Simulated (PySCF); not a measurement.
**NMR shielding calculation of C₆H₁₄OSi₂**

The run: NMR shielding calculation of C₆H₁₄OSi₂. Method and program: GIAO PBE0/pcSseg-1 NMR shielding, non-relativistic, gas phase (PySCF 2.14.0).

The geometry comes from this level: GFN2-xTB. Figures and captions count atoms from 1; the log counts them from 0 in places.

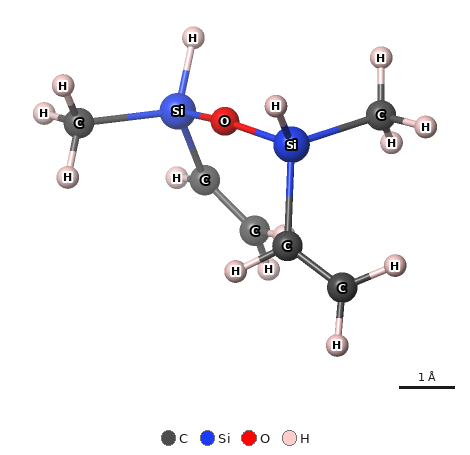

Figure 1. The input geometry (ball-and-stick view, seen at a tilt).

Results in brief:

```tsv
quantity	value
outcome	converged
total energy	−890.661275 hartree
HOMO	−7.74 eV
LUMO	−0.39 eV
dipole moment	1.06 D
isotropic shielding, C	36.4 to 186.7 ppm
isotropic shielding, Si	366.5 to 366.6 ppm
isotropic shielding, O	289.9 ppm
isotropic shielding, H	25.0 to 31.8 ppm
hardware	1 CPU thread, shared host
wall time	45 s
peak memory	1.3 GiB
```

Input:
```
{"job": {"xc": "PBE0", "basis": "pcSseg-1", "kind": "nmr", "pop": false}, "charge": 0, "multiplicity": 1}
C      2.707789    -1.733020     0.914844
C      1.715150    -0.869254     1.062157
Si     1.484216     0.713332     0.058161
C      1.986000     0.459996    -1.755462
O     -0.084854     1.133094     0.152939
Si    -1.686004     1.097772    -0.113117
C     -2.545462     1.588706     1.507510
C     -2.240256    -0.625606    -0.647573
C     -1.446907    -1.677125    -0.776783
H      3.479426    -1.587139     0.176046
H      2.801499    -2.624086     1.517870
H      0.971278    -1.073762     1.824620
H      2.180479     1.853471     0.666620
H      1.446892    -0.366615    -2.210849
H      1.775611     1.348463    -2.343393
H      3.047365     0.251075    -1.844436
H     -1.933454     2.070679    -1.185768
H     -3.621008     1.648003     1.373504
H     -2.202003     2.558992     1.852766
H     -2.350979     0.870567     2.299466
H     -3.295334    -0.752723    -0.861711
H     -0.389423    -1.608691    -0.573649
H     -1.804775    -2.649146    -1.083682
```

The first line tells a small driver script what to run in PySCF; the rest is the geometry in Å.

Run as:
```bash
OMP_NUM_THREADS=1 python <driver script> task.json out
```

Output:
```
coarse grid: 19536 points
cycle   1  E = -890.4327363136  dE =  7.644e-01  |g| = 8.994e-01  |ddm| = 4.289e+00
cycle   2  E = -890.2705213691  dE =  1.622e-01  |g| = 1.289e+00  |ddm| = 1.802e+00
cycle   3  E = -890.5904144790  dE = -3.199e-01  |g| = 1.814e-01  |ddm| = 1.276e+00
cycle   4  E = -890.5971451657  dE = -6.731e-03  |g| = 3.388e-02  |ddm| = 1.674e-01
cycle   5  E = -890.5974173438  dE = -2.722e-04  |g| = 9.667e-03  |ddm| = 3.417e-02
cycle   6  E = -890.5974377515  dE = -2.041e-05  |g| = 3.742e-03  |ddm| = 9.797e-03
cycle   7  E = -890.5974413436  dE = -3.592e-06  |g| = 8.159e-04  |ddm| = 3.743e-03
final grid: 177520 points
cycle   8  E = -890.6612461459  dE = -3.755e-05  |g| = 1.132e-02  |ddm| = 3.055e-02
cycle   9  E = -890.6612252003  dE =  2.095e-05  |g| = 1.533e-02  |ddm| = 1.988e-02
cycle  10  E = -890.6612746881  dE = -4.949e-05  |g| = 1.935e-03  |ddm| = 1.208e-02
cycle  11  E = -890.6612754088  dE = -7.208e-07  |g| = 1.945e-04  |ddm| = 1.650e-03
cycle  12  E = -890.6612754163  dE = -7.429e-09  |g| = 5.169e-05  |ddm| = 2.310e-04
cycle  13  E = -890.6612754168  dE = -4.968e-10  |g| = 2.415e-05  |ddm| = 6.840e-05
```

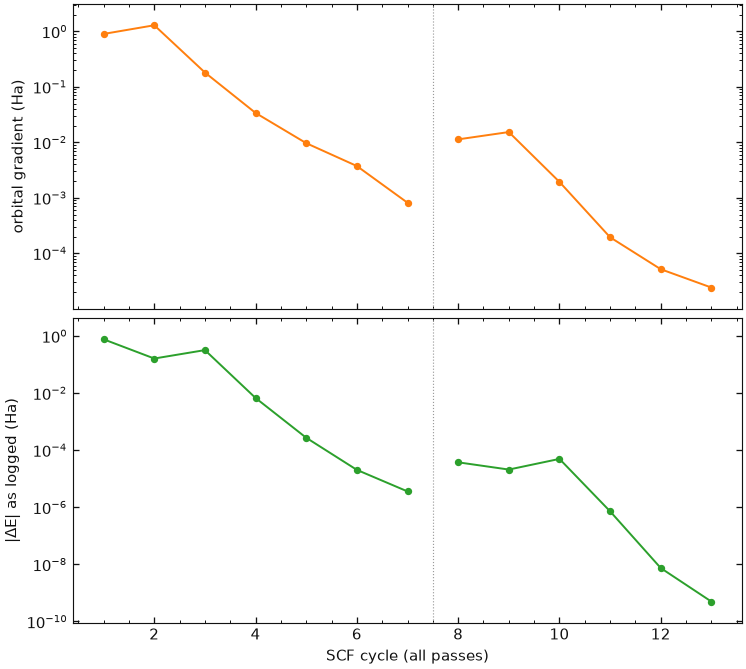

Figure 2. Convergence of the self-consistent field: orbital gradient and size of the energy change against the SCF cycle. The dotted line marks the change from a coarse to the final integration grid. The first 7 cycles use a coarse grid, the final grid takes over at cycle 8, and the field converges after 13 cycles in all.

```
converged SCF energy = -890.6612754168

GIAO shielding tensors (ppm)
atom      isotropic    diamagn.    paramagn.     s11        s22        s33       span
  0 C       46.157     253.759    -207.602    -79.571     48.538    169.503    249.073
  1 C       36.350     265.569    -229.219    -82.098     29.163    161.986    244.084
  2 Si     366.452     882.618    -516.166    319.633    370.363    409.359     89.726
  3 C      186.658     256.763     -70.104    179.743    186.410    193.822     14.079
  4 O      289.927     404.075    -114.148    237.895    306.789    325.097     87.202
  5 Si     366.630     883.443    -516.813    320.664    367.874    411.353     90.688
  6 C      185.029     254.642     -69.613    174.986    186.540    193.560     18.574
  7 C       40.462     266.029    -225.567    -77.948     32.177    167.158    245.106
  8 C       45.727     259.387    -213.660    -78.586     45.753    170.012    248.598
  9 H       25.785      31.481      -5.696     21.994     24.903     30.459      8.465
 10 H       25.298      29.593      -4.295     22.059     24.761     29.075      7.016
 11 H       24.986      35.909     -10.923     21.179     25.115     28.665      7.487
 12 H       26.257      29.829      -3.572     22.455     25.098     31.219      8.764
 13 H       31.406      34.934      -3.528     27.449     29.867     36.903      9.455
 14 H       31.187      31.513      -0.327     26.893     28.958     37.709     10.817
 15 H       31.595      30.405       1.190     26.997     28.865     38.921     11.924
 16 H       26.323      30.622      -4.299     22.584     25.081     31.304      8.720
 17 H       31.805      28.567       3.238     27.521     28.627     39.267     11.746
 18 H       31.165      30.291       0.874     26.877     28.913     37.705     10.827
 19 H       31.364      33.212      -1.848     27.444     29.675     36.972      9.527
 20 H       25.445      30.749      -5.305     23.536     25.305     27.492      3.956
 21 H       25.490      38.616     -13.127     23.782     24.908     27.780      3.998
 22 H       25.284      30.903      -5.619     23.282     24.555     28.016      4.733
```

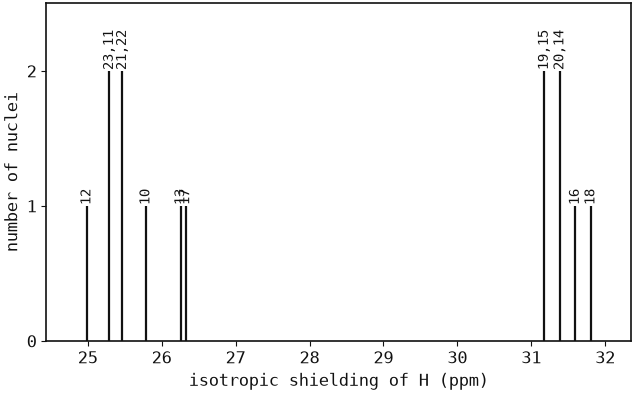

Figure 3. Isotropic shieldings of the hydrogen nuclei in this fixed geometry, labelled by atom number; shielding grows to the right, so chemical shift grows to the left. The least shielded is H12 (25.0 ppm), the most shielded H18 (31.8 ppm).

Hardware: one thread of Arm Neoverse V2. The machine was shared with other jobs.
